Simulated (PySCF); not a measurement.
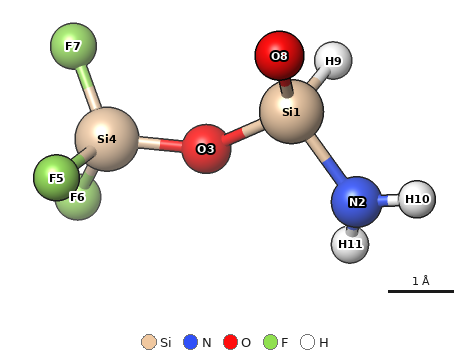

*The input geometry (ball-and-stick view, seen at a tilt; atoms are numbered from 1 in the order of the input).*

**Si2NH3O2F3: geometry relaxation (part 1 of 2)**

Si2NH3O2F3, multiplicity 2, SMILES N[SiH]([O])O[Si](F)(F)F, computed with PBE0-D3(BJ)/def2-SVP geometry optimisation, gas phase (PySCF 2.14.0).

The run did not end well.

What the program printed:
```
step   0  E = -1084.44081597  max force = 0.076454
step   1  E = -1084.46565312  max force = 0.051749
step   2  E = -1084.47123534  max force = 0.035458
step   3  E = -1084.47079328  max force = 0.018344
step   4  E = -1084.47406964  max force = 0.012022
step   5  E = -1084.47519237  max force = 0.009463
step   6  E = -1084.47554247  max force = 0.003008
step   7  E = -1084.47569511  max force = 0.002059
step   8  E = -1084.47586828  max force = 0.002715
step   9  E = -1084.47592362  max force = 0.002327
step  10  E = -1084.47610314  max force = 0.001242
step  11  E = -1084.47625133  max force = 0.001642
step  12  E = -1084.47631397  max force = 0.007466
step  13  E = -1084.47654970  max force = 0.003432
step  14  E = -1084.47676801  max force = 0.001441
step  15  E = -1084.42465017  max force = 0.073947
step  16  E = -1084.47172830  max force = 0.016521
step  17  E = -1084.47665537  max force = 0.004813
step  18  E = -1084.47703906  max force = 0.002731
step  19  E = -1084.47713122  max force = 0.001990
step  20  E = -1084.47744439  max force = 0.001601
step  21  E = -1084.47773805  max force = 0.003126
step  22  E = -1084.47793428  max force = 0.003764
step  23  E = -1084.47804279  max force = 0.002311
step  24  E = -1084.47812826  max force = 0.000883
step  25  E = -1084.47818489  max force = 0.001814
step  26  E = -1084.47826540  max force = 0.002715
step  27  E = -1084.47830637  max force = 0.001586
step  28  E = -1084.47832973  max force = 0.000517
step  29  E = -1084.47833372  max force = 0.000535
step  30  E = -1084.47834345  max force = 0.000798
step  31  E = -1084.47836041  max force = 0.000885
step  32  E = -1084.47837947  max force = 0.000758
step  33  E = -1084.47840437  max force = 0.000590
step  34  E = -1084.47844191  max force = 0.001666
step  35  E = -1084.47848328  max force = 0.002445
step  36  E = -1084.47845092  max force = 0.002591
step  37  E = -1084.47853679  max force = 0.000960
step  38  E = -1084.47858275  max force = 0.001106
step  39  E = -1084.47859500  max force = 0.001936
step  40  E = -1084.47864318  max force = 0.001458
step  41  E = -1084.47870785  max force = 0.001197
step  42  E = -1084.47876938  max force = 0.001517
step  43  E = -1084.47882407  max force = 0.001423
step  44  E = -1084.47887866  max force = 0.001092
step  45  E = -1084.47899317  max force = 0.001263
optimisation not converged
```

Trajectory as extended XYZ (Å, eV, eV/Å), 43 of the 46 frames kept, from step=0 to step=45:
```
11
Properties=species:S:1:pos:R:3:forces:R:3 step=0 energy=-29509.13766
Si    0.8557   -0.6283    0.5229   -3.0449  -1.1041  -3.9314
N     0.1082   -2.1662    0.2143    0.5209   0.2348   1.1722
O    -0.2327    0.3375   -0.3481    1.4062  -2.0337   0.9176
Si   -0.8250    1.7761   -0.3770   -2.5091   1.0014  -0.6845
F    -1.7939    2.0827    0.8463    0.0254   0.0409   0.4294
F    -1.7625    1.8548   -1.6719    0.0556   0.1257  -0.1051
F     0.2134    2.9335   -0.4784    1.1732   1.0237   0.0029
O     1.4632   -0.1570    1.8330    1.5121   0.9804   2.8685
H     1.9200   -0.7378   -0.5011    1.1771   0.0522  -0.1183
H     0.5669   -3.0003    0.5499    0.0238  -0.3352  -0.0113
H    -0.4807   -2.3234   -0.5795   -0.3404   0.0139  -0.5399
11
Properties=species:S:1:pos:R:3:forces:R:3 step=1 energy=-29509.81351
Si    0.8209   -0.6532    0.4210   -0.5772  -1.7377  -2.6610
N     0.0933   -2.2006    0.2637   -0.0243   0.3518   0.3767
O    -0.2391    0.3430   -0.3657   -0.0933   0.0512   0.1206
Si   -0.8986    1.8052   -0.4237   -0.0650   0.2114   0.0184
F    -1.7973    2.0880    0.8630   -0.0037  -0.0033  -0.0516
F    -1.8125    1.9293   -1.7211   -0.0425  -0.0198   0.0028
F     0.2187    2.9372   -0.4966    0.0400   0.0721  -0.0099
O     1.4946   -0.1705    1.7677    0.7638   0.5811   1.7027
H     2.1214   -0.6828   -0.3918    0.0171   0.4081   0.4024
H     0.5253   -3.0381    0.6367   -0.0094   0.0557  -0.0219
H    -0.4939   -2.3857   -0.5431   -0.0054   0.0294   0.1208
11
Properties=species:S:1:pos:R:3:forces:R:3 step=2 energy=-29509.96541
Si    0.8279   -0.6844    0.3698   -0.1377  -0.7374  -1.8233
N     0.0863   -2.2153    0.2748    0.0191   0.2414   0.2313
O    -0.2310    0.3387   -0.3986   -0.0868   0.0219   0.1456
Si   -0.8891    1.8073   -0.4325    0.0172   0.0085  -0.0011
F    -1.7815    2.0742    0.8610   -0.0028   0.0090  -0.0011
F    -1.8204    1.9408   -1.7172   -0.0208  -0.0018  -0.0211
F     0.2230    2.9463   -0.5044    0.0069   0.0081  -0.0058
O     1.4708   -0.1878    1.7593    0.3561   0.3178   1.1974
H     2.1559   -0.5845   -0.3669   -0.0861   0.1472   0.2200
H     0.5126   -3.0422    0.6735   -0.0002  -0.0054   0.0056
H    -0.5218   -2.4211   -0.5085   -0.0649  -0.0093   0.0526
11
Properties=species:S:1:pos:R:3:forces:R:3 step=3 energy=-29509.95338
Si    0.9781   -0.6985    0.3056   -0.4835   0.5295  -0.0994
N     0.0336   -2.0915    0.2539    0.4527  -0.9433   0.3607
O    -0.1466    0.2829   -0.4338    0.1569   0.8714  -0.1983
Si   -0.8797    1.7190   -0.4508    0.1241  -0.2170  -0.0269
F    -1.7351    1.9546    0.8733   -0.0125   0.0175   0.0173
F    -1.8717    1.7894   -1.6961   -0.0022   0.0190  -0.0164
F     0.1664    2.9157   -0.5779    0.0029   0.0215  -0.0022
O     1.4645   -0.2262    1.8238   -0.0787  -0.1046   0.1727
H     2.3359   -0.4874   -0.2824   -0.0837  -0.1616  -0.1990
H     0.3172   -2.9579    0.6927   -0.0346  -0.1148  -0.0311
H    -0.6298   -2.2282   -0.4982   -0.0414   0.0823   0.0226
11
Properties=species:S:1:pos:R:3:forces:R:3 step=4 energy=-29510.04254
Si    0.9220   -0.7081    0.2844   -0.2104   0.6182   0.0178
N     0.0684   -2.1642    0.2747    0.2331  -0.4226   0.0762
O    -0.1763    0.3110   -0.4495    0.0833   0.2418  -0.0624
Si   -0.8745    1.7632   -0.4517    0.0685  -0.1538  -0.0082
F    -1.7320    2.0024    0.8706   -0.0059   0.0128   0.0068
F    -1.8569    1.8744   -1.7017    0.0052   0.0164  -0.0103
F     0.2005    2.9364   -0.5568   -0.0037  -0.0091  -0.0080
O     1.4032   -0.2182    1.8019   -0.0689  -0.1191   0.1549
H     2.2659   -0.4640   -0.3207   -0.0387  -0.1957  -0.1758
H     0.4070   -3.0053    0.7250    0.0062  -0.0163  -0.0013
H    -0.5945   -2.3558   -0.4659   -0.0687   0.0275   0.0102
11
Properties=species:S:1:pos:R:3:forces:R:3 step=5 energy=-29510.07309
Si    0.8796   -0.6943    0.2952    0.0028  -0.0281  -0.4866
N     0.0920   -2.1984    0.2853    0.0907   0.0394   0.0304
O    -0.2014    0.3359   -0.4422    0.0563  -0.0189   0.0428
Si   -0.8777    1.7953   -0.4492   -0.0169   0.0099  -0.0223
F    -1.7449    2.0482    0.8644    0.0063   0.0026  -0.0038
F    -1.8433    1.9263   -1.7100   -0.0006   0.0004  -0.0061
F     0.2177    2.9498   -0.5433    0.0054  -0.0066   0.0008
O     1.3675   -0.2224    1.8066    0.0318   0.0342   0.3559
H     2.2135   -0.5290   -0.3740   -0.1214   0.0031   0.0322
H     0.4947   -3.0141    0.7291   -0.0229  -0.0254  -0.0030
H    -0.5649   -2.4255   -0.4517   -0.0315  -0.0107   0.0596
11
Properties=species:S:1:pos:R:3:forces:R:3 step=6 energy=-29510.08261
Si    0.8732   -0.6967    0.2728    0.1511   0.1547   0.1125
N     0.1156   -2.2134    0.2981   -0.0598   0.0089  -0.1341
O    -0.2028    0.3428   -0.4568   -0.0169  -0.1262   0.0311
Si   -0.8733    1.8046   -0.4612   -0.0261   0.0286  -0.0186
F    -1.7351    2.0631    0.8547    0.0064  -0.0023  -0.0119
F    -1.8417    1.9424   -1.7196    0.0092  -0.0044   0.0049
F     0.2288    2.9528   -0.5578    0.0015  -0.0127  -0.0018
O     1.3210   -0.2442    1.8207   -0.0584  -0.0366   0.0151
H     2.1943   -0.4994   -0.3860    0.0146  -0.0284  -0.0685
H     0.5240   -3.0216    0.7503    0.0134   0.0290   0.0291
H    -0.5713   -2.4585   -0.4049   -0.0350  -0.0106   0.0422
11
Properties=species:S:1:pos:R:3:forces:R:3 step=8 energy=-29510.09148
Si    0.9082   -0.6829    0.2901   -0.0001  -0.0273   0.1005
N     0.1236   -2.1884    0.3039    0.0772  -0.0620  -0.0197
O    -0.1793    0.3386   -0.4451   -0.0192   0.0733   0.0327
Si   -0.8698    1.7910   -0.4887    0.0289  -0.0322  -0.0226
F    -1.7402    2.0733    0.8159   -0.0038   0.0056  -0.0013
F    -1.8333    1.8847   -1.7542    0.0000   0.0000  -0.0060
F     0.2215    2.9472   -0.6091    0.0000   0.0042  -0.0001
O     1.2986   -0.2771    1.8720   -0.0367  -0.0249  -0.1396
H     2.2188   -0.5012   -0.3921   -0.0092   0.0051   0.0198
H     0.5081   -3.0058    0.7602   -0.0016   0.0217   0.0261
H    -0.6235   -2.4076   -0.3425   -0.0356   0.0366   0.0104
11
Properties=species:S:1:pos:R:3:forces:R:3 step=9 energy=-29510.09299
Si    0.9110   -0.6829    0.2933   -0.0157  -0.0201   0.0770
N     0.1265   -2.1878    0.3093    0.0707  -0.0520  -0.0264
O    -0.1750    0.3396   -0.4424   -0.0277   0.0710   0.0320
Si   -0.8658    1.7909   -0.4994    0.0300  -0.0296  -0.0228
F    -1.7434    2.0829    0.7982   -0.0031   0.0046  -0.0009
F    -1.8225    1.8754   -1.7706   -0.0013   0.0009  -0.0068
F     0.2259    2.9465   -0.6219    0.0007   0.0061  -0.0009
O     1.2881   -0.2858    1.8797   -0.0183  -0.0141  -0.1197
H     2.2182   -0.5038   -0.3938    0.0019   0.0065   0.0248
H     0.5103   -3.0009    0.7732   -0.0196  -0.0008   0.0193
H    -0.6405   -2.4024   -0.3154   -0.0177   0.0275   0.0244
11
Properties=species:S:1:pos:R:3:forces:R:3 step=10 energy=-29510.09787
Si    0.9242   -0.6844    0.3103   -0.0560   0.0147  -0.0519
N     0.1320   -2.1855    0.3330    0.0639  -0.0241  -0.0528
O    -0.1546    0.3442   -0.4285   -0.0300   0.0311   0.0312
Si   -0.8454    1.7891   -0.5488    0.0233  -0.0003  -0.0280
F    -1.7579    2.1231    0.7138    0.0035  -0.0066   0.0077
F    -1.7691    1.8305   -1.8461   -0.0051   0.0072  -0.0022
F     0.2464    2.9438   -0.6788    0.0040   0.0057  -0.0063
O     1.2574   -0.3170    1.9064    0.0336   0.0227   0.0131
H     2.2222   -0.5220   -0.3925    0.0139  -0.0022   0.0298
H     0.4922   -2.9864    0.8334   -0.0489  -0.0516   0.0153
H    -0.7147   -2.3636   -0.1920   -0.0021   0.0033   0.0441
11
Properties=species:S:1:pos:R:3:forces:R:3 step=11 energy=-29510.10190
Si    0.9304   -0.6885    0.3241   -0.0611   0.0844  -0.0831
N     0.1283   -2.1864    0.3461    0.0818  -0.0284  -0.0677
O    -0.1383    0.3493   -0.4172   -0.0107  -0.0169   0.0186
Si   -0.8229    1.7897   -0.5916    0.0107   0.0297  -0.0211
F    -1.7549    2.1607    0.6461    0.0012  -0.0102   0.0179
F    -1.7268    1.7967   -1.9035   -0.0061   0.0135   0.0007
F     0.2722    2.9398   -0.7359    0.0024  -0.0025  -0.0112
O     1.2290   -0.3468    1.9279    0.0374   0.0272   0.0621
H     2.2251   -0.5446   -0.3842    0.0190  -0.0182   0.0155
H     0.4683   -2.9731    0.8818   -0.0643  -0.0758   0.0157
H    -0.7777   -2.3250   -0.0832   -0.0102  -0.0029   0.0526
11
Properties=species:S:1:pos:R:3:forces:R:3 step=12 energy=-29510.10361
Si    0.9298   -0.7044    0.3479   -0.0988   0.3839  -0.1167
N     0.0950   -2.1939    0.3522    0.2431  -0.0755  -0.0103
O    -0.1058    0.3637   -0.3982    0.0659  -0.0948  -0.0126
Si   -0.7667    1.7936   -0.6847   -0.0210   0.0934   0.0013
F    -1.7284    2.2428    0.5035   -0.0191   0.0048   0.0255
F    -1.6360    1.7368   -2.0187   -0.0070   0.0103  -0.0070
F     0.3438    2.9237   -0.8647   -0.0004  -0.0095  -0.0109
O     1.1420   -0.4317    1.9679    0.0205  -0.0019   0.0287
H     2.2205   -0.6222   -0.3686    0.0318  -0.0479   0.0051
H     0.4405   -2.8969    0.9925   -0.1627  -0.2617   0.0185
H    -0.9018   -2.2397    0.1812   -0.0522  -0.0011   0.0784
11
Properties=species:S:1:pos:R:3:forces:R:3 step=13 energy=-29510.11002
Si    0.9279   -0.6939    0.3425    0.0634  -0.0166  -0.1156
N     0.1203   -2.1991    0.3594   -0.0888   0.0060  -0.1239
O    -0.1228    0.3601   -0.4018    0.0227  -0.1424  -0.0065
Si   -0.7878    1.7981   -0.6446   -0.0337   0.0822   0.0133
F    -1.7274    2.2194    0.5717    0.0023  -0.0009   0.0054
F    -1.6807    1.7711   -1.9641    0.0085   0.0020   0.0123
F     0.3202    2.9312   -0.8202   -0.0053  -0.0186  -0.0066
O     1.1964   -0.3750    1.9471    0.0034   0.0429   0.1765
H     2.2235   -0.5940   -0.3688   -0.0089  -0.0063  -0.0189
H     0.4115   -2.9885    0.9223    0.0487   0.0355   0.0184
H    -0.8484   -2.2574    0.0668   -0.0123   0.0161   0.0456
11
Properties=species:S:1:pos:R:3:forces:R:3 step=14 energy=-29510.11596
Si    0.9370   -0.6953    0.3451   -0.0015   0.0562   0.0277
N     0.1105   -2.1935    0.3572   -0.0161  -0.0489  -0.0741
O    -0.1118    0.3601   -0.3984    0.0202  -0.0710  -0.0202
Si   -0.7775    1.7945   -0.6625   -0.0155   0.0532   0.0132
F    -1.7246    2.2304    0.5429    0.0037  -0.0027   0.0052
F    -1.6625    1.7513   -1.9867   -0.0020   0.0019   0.0064
F     0.3313    2.9252   -0.8471   -0.0014  -0.0094  -0.0002
O     1.1768   -0.3979    1.9602   -0.0089   0.0103   0.0122
H     2.2280   -0.6091   -0.3728    0.0042  -0.0245  -0.0122
H     0.4047   -2.9730    0.9333    0.0336   0.0061   0.0027
H    -0.8792   -2.2207    0.1390   -0.0164   0.0289   0.0392
11
Properties=species:S:1:pos:R:3:forces:R:3 step=15 energy=-29508.69777
Si    0.8815   -0.7922    0.3621   -1.3009   2.5871  -1.7849
N    -0.1011   -2.2232    0.2970    1.3706   0.6130  -0.3723
O    -0.0740    0.3463   -0.3759    0.2747   0.6409  -0.0825
Si   -0.6687    1.7764   -0.7913    0.0000  -0.0431   0.0353
F    -1.6607    2.3349    0.3247    0.0098   0.0121  -0.0256
F    -1.4837    1.6722   -2.1561   -0.0136  -0.0252  -0.0089
F     0.4961    2.8432   -1.0017    0.0338   0.0844   0.0134
O     0.9196   -0.6620    2.0062    0.2707  -0.0055  -0.3153
H     2.1435   -0.8880   -0.3880    0.1567  -0.0828   0.2015
H     0.6066   -2.2854    1.0301   -0.6414  -3.8025   2.0115
H    -1.0264   -2.1503    0.7031   -0.1604   0.0216   0.3278
11
Properties=species:S:1:pos:R:3:forces:R:3 step=16 energy=-29509.97883
Si    0.9183   -0.7330    0.3501   -0.5382   0.6544  -0.1612
N     0.0049   -2.1999    0.3196    0.7703   0.0274   0.3218
O    -0.0824    0.3672   -0.3886    0.0866   0.2355  -0.0804
Si   -0.7117    1.7964   -0.7536    0.0120  -0.0288   0.0281
F    -1.6923    2.3083    0.3941    0.0017   0.0113  -0.0125
F    -1.5503    1.7074   -2.1051   -0.0158  -0.0138  -0.0053
F     0.4275    2.8923   -0.9574    0.0128   0.0415   0.0135
O     1.0322   -0.5432    1.9884    0.1088  -0.0478  -0.3270
H     2.1905   -0.7590   -0.3944    0.0945  -0.0289   0.0817
H     0.4831   -2.7389    1.0376   -0.4239  -0.8495   0.0679
H    -0.9871   -2.1257    0.5195   -0.1088  -0.0012   0.0734
11
Properties=species:S:1:pos:R:3:forces:R:3 step=17 energy=-29510.11290
Si    0.9352   -0.7078    0.3469   -0.1629   0.2475   0.0968
N     0.0692   -2.1946    0.3410    0.2414  -0.0748   0.1152
O    -0.0943    0.3660   -0.3932    0.0286   0.0626  -0.0524
Si   -0.7450    1.7973   -0.7102    0.0071   0.0010   0.0206
F    -1.7110    2.2711    0.4656    0.0014   0.0039  -0.0011
F    -1.6053    1.7285   -2.0493   -0.0121  -0.0057   0.0015
F     0.3778    2.9118   -0.9054    0.0046   0.0152   0.0086
O     1.1109   -0.4656    1.9761    0.0153  -0.0272  -0.2123
H     2.2148   -0.6811   -0.3901    0.0366  -0.0258   0.0259
H     0.4250   -2.9002    0.9781   -0.1152  -0.2076  -0.0413
H    -0.9446   -2.1537    0.3508   -0.0448   0.0109   0.0385
11
Properties=species:S:1:pos:R:3:forces:R:3 step=18 energy=-29510.12334
Si    0.9381   -0.6990    0.3452   -0.0141   0.0686   0.1404
N     0.0935   -2.1944    0.3537   -0.0138  -0.0615  -0.0101
O    -0.1039    0.3632   -0.3949    0.0036  -0.0033  -0.0354
Si   -0.7599    1.7978   -0.6865    0.0017   0.0122   0.0177
F    -1.7155    2.2550    0.5042    0.0034   0.0003   0.0027
F    -1.6327    1.7422   -2.0181   -0.0092  -0.0020   0.0036
F     0.3582    2.9177   -0.8779    0.0010   0.0036   0.0065
O     1.1491   -0.4255    1.9671   -0.0188  -0.0110  -0.1273
H     2.2206   -0.6477   -0.3881    0.0121  -0.0267  -0.0004
H     0.4033   -2.9671    0.9329    0.0450  -0.0100  -0.0202
H    -0.9181   -2.1704    0.2727   -0.0111   0.0298   0.0225
11
Properties=species:S:1:pos:R:3:forces:R:3 step=19 energy=-29510.12585
Si    0.9343   -0.6996    0.3392    0.0127   0.0386   0.1023
N     0.0921   -2.1983    0.3498   -0.0023  -0.0280   0.0015
O    -0.1079    0.3642   -0.3971   -0.0096   0.0088  -0.0358
Si   -0.7601    1.8022   -0.6833    0.0065  -0.0026   0.0169
F    -1.7172    2.2562    0.5073    0.0034  -0.0001   0.0041
F    -1.6300    1.7545   -2.0170   -0.0089  -0.0018   0.0056
F     0.3616    2.9198   -0.8670    0.0008   0.0055   0.0045
O     1.1494   -0.4261    1.9589   -0.0244  -0.0103  -0.1015
H     2.2134   -0.6586   -0.4013    0.0051  -0.0182   0.0023
H     0.4187   -2.9724    0.9187    0.0256  -0.0053  -0.0295
H    -0.9216   -2.1700    0.3021   -0.0089   0.0135   0.0295
11
Properties=species:S:1:pos:R:3:forces:R:3 step=20 energy=-29510.13437
Si    0.9235   -0.7005    0.3081    0.0408  -0.0433   0.0093
N     0.0902   -2.2109    0.3298    0.0212   0.0823   0.0263
O    -0.1264    0.3671   -0.4089   -0.0223   0.0460  -0.0383
Si   -0.7653    1.8187   -0.6632    0.0163  -0.0504   0.0150
F    -1.7205    2.2540    0.5354    0.0020   0.0016   0.0136
F    -1.6335    1.8066   -1.9984   -0.0058   0.0022   0.0061
F     0.3679    2.9289   -0.8183   -0.0003   0.0103  -0.0048
O     1.1470   -0.4302    1.9210   -0.0253  -0.0086  -0.0361
H     2.1856   -0.6950   -0.4627   -0.0062   0.0082   0.0070
H     0.4848   -2.9956    0.8397   -0.0180  -0.0116  -0.0375
H    -0.9205   -2.1715    0.4275   -0.0023  -0.0366   0.0393
11
Properties=species:S:1:pos:R:3:forces:R:3 step=21 energy=-29510.14236
Si    0.9075   -0.6999    0.2606    0.0037  -0.1315  -0.0631
N     0.0889   -2.2248    0.3012    0.0386   0.1607   0.0668
O    -0.1567    0.3720   -0.4257   -0.0098   0.0855  -0.0390
Si   -0.7765    1.8417   -0.6257    0.0132  -0.0865   0.0101
F    -1.7158    2.2500    0.5944    0.0042   0.0054   0.0173
F    -1.6553    1.8831   -1.9530   -0.0050   0.0056  -0.0026
F     0.3721    2.9399   -0.7521   -0.0005   0.0147  -0.0101
O     1.1407   -0.4375    1.8667    0.0011  -0.0009   0.0260
H     2.1422   -0.7304   -0.5520   -0.0043   0.0322   0.0121
H     0.5695   -3.0278    0.6983   -0.0440  -0.0094  -0.0386
H    -0.8838   -2.1946    0.5976    0.0028  -0.0759   0.0212
11
Properties=species:S:1:pos:R:3:forces:R:3 step=22 energy=-29510.14770
Si    0.8897   -0.6968    0.2150   -0.0188  -0.1935  -0.0988
N     0.0967   -2.2361    0.2779    0.0136   0.1555   0.0798
O    -0.1903    0.3779   -0.4408    0.0107   0.0815  -0.0255
Si   -0.7931    1.8625   -0.5778   -0.0013  -0.0789  -0.0012
F    -1.7037    2.2411    0.6729    0.0009   0.0106   0.0087
F    -1.6940    1.9588   -1.8873   -0.0054   0.0100  -0.0110
F     0.3679    2.9501   -0.6864   -0.0016   0.0094  -0.0110
O     1.1445   -0.4374    1.8145    0.0232   0.0170   0.0848
H     2.0989   -0.7399   -0.6341   -0.0038   0.0353   0.0089
H     0.6344   -3.0606    0.5331   -0.0259   0.0185  -0.0297
H    -0.8184   -2.2477    0.7233    0.0084  -0.0654  -0.0049
11
Properties=species:S:1:pos:R:3:forces:R:3 step=24 energy=-29510.15298
Si    0.8816   -0.6966    0.1997   -0.0423  -0.0151  -0.0454
N     0.1021   -2.2322    0.2950   -0.0075  -0.0358   0.0267
O    -0.2030    0.3836   -0.4451    0.0445   0.0250   0.0311
Si   -0.8074    1.8679   -0.5622   -0.0197   0.0003  -0.0149
F    -1.7021    2.2400    0.7024   -0.0009  -0.0032  -0.0051
F    -1.7226    1.9795   -1.8614    0.0014  -0.0057   0.0059
F     0.3508    2.9588   -0.6756   -0.0013  -0.0066  -0.0082
O     1.1694   -0.4229    1.7942    0.0114   0.0367   0.0324
H     2.0711   -0.7367   -0.6758    0.0050  -0.0172   0.0014
H     0.6596   -3.0719    0.4202    0.0197   0.0018  -0.0205
H    -0.7669   -2.2976    0.8188   -0.0103   0.0199  -0.0034
```

Cost: the PBE0-D3(BJ)/def2-SVP geometry optimisation behind this (11 atoms in its input) lasted 17 min of wall time on one thread of Intel Xeon Platinum 8375C, with a peak memory of 0.74 GiB. The host was shared with other jobs, which can slow a run.
